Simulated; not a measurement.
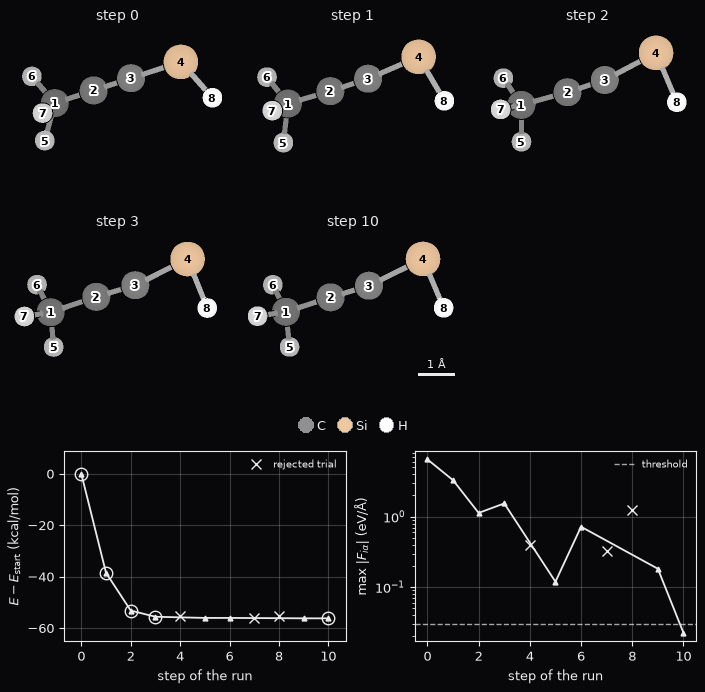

Frames of a relaxation of C$_{3}$H$_{4}$Si, marked on the history of the run. Style: ball-and-stick. Shown at a tilt.



The calculation used RKS PBE-D4/def2-SVP. Set-up: force threshold 0.03 eV/Å; at most 250 steps.

What happens along the run?

Answer. The largest move after the best rigid fit is that of H7, 0.56 Å. By element the largest moves are H 0.56 Å, Si 0.32 Å, C 0.24 Å. Among the contacts that change: C3–Si4 1.685 → 1.833 Å, C1–C2 1.315 → 1.451 Å, Si4–H8 1.474 → 1.550 Å, C1–H7 1.060 → 1.111 Å. Bond angles that change, for instance: H5–C1–H7 75.2° → 107.0°, C3–Si4–H8 121.7° → 94.1°, C2–C1–H7 83.1° → 109.9°. After 7 accepted moves (10 points after the start) the energy has fallen by 56.2 kcal/mol. The largest force component goes from 6.5 to 0.023 eV/Å. The line search rejected the trial steps at points 4, 7, 8 of the run, counted from 0. From step 0 to 1: H atoms move most (0.20 Å), energy −38.5 kcal/mol. From step 1 to 2: H7 moves most (0.19 Å), energy −14.7 kcal/mol. From step 2 to 3: H7 moves most (0.20 Å), energy −2.41 kcal/mol. From step 3 to 10: C atoms move most (0.08 Å), energy −0.62 kcal/mol.

```json
{"step": "0", "E − E(0), kcal/mol": "0.00", "largest force component, eV/Å": "6.4924", "note": ""}
{"step": "1", "E − E(0), kcal/mol": "-38.47", "largest force component, eV/Å": "3.2927", "note": ""}
{"step": "2", "E − E(0), kcal/mol": "-53.14", "largest force component, eV/Å": "1.1313", "note": ""}
{"step": "3", "E − E(0), kcal/mol": "-55.55", "largest force component, eV/Å": "1.5429", "note": ""}
{"step": "4", "E − E(0), kcal/mol": "-55.37", "largest force component, eV/Å": "0.3996", "note": "rejected"}
{"step": "5", "E − E(0), kcal/mol": "-56.00", "largest force component, eV/Å": "0.1196", "note": ""}
{"step": "6", "E − E(0), kcal/mol": "-56.01", "largest force component, eV/Å": "0.7202", "note": ""}
{"step": "7", "E − E(0), kcal/mol": "-55.99", "largest force component, eV/Å": "0.3259", "note": "rejected"}
{"step": "8", "E − E(0), kcal/mol": "-55.27", "largest force component, eV/Å": "1.2422", "note": "rejected"}
{"step": "9", "E − E(0), kcal/mol": "-56.16", "largest force component, eV/Å": "0.1827", "note": ""}
{"step": "10", "E − E(0), kcal/mol": "-56.17", "largest force component, eV/Å": "0.0226", "note": ""}
```

Cost: the run behind this (8 atoms in its input) took 12 s (wall time) on 2 threads of Arm Neoverse V1. Launch command: `dft run in.yaml --threads 2 --pin off --events-out ev --progress --plain --max-ram 4352MiB`. The host was shared with other jobs. The program was a development build.
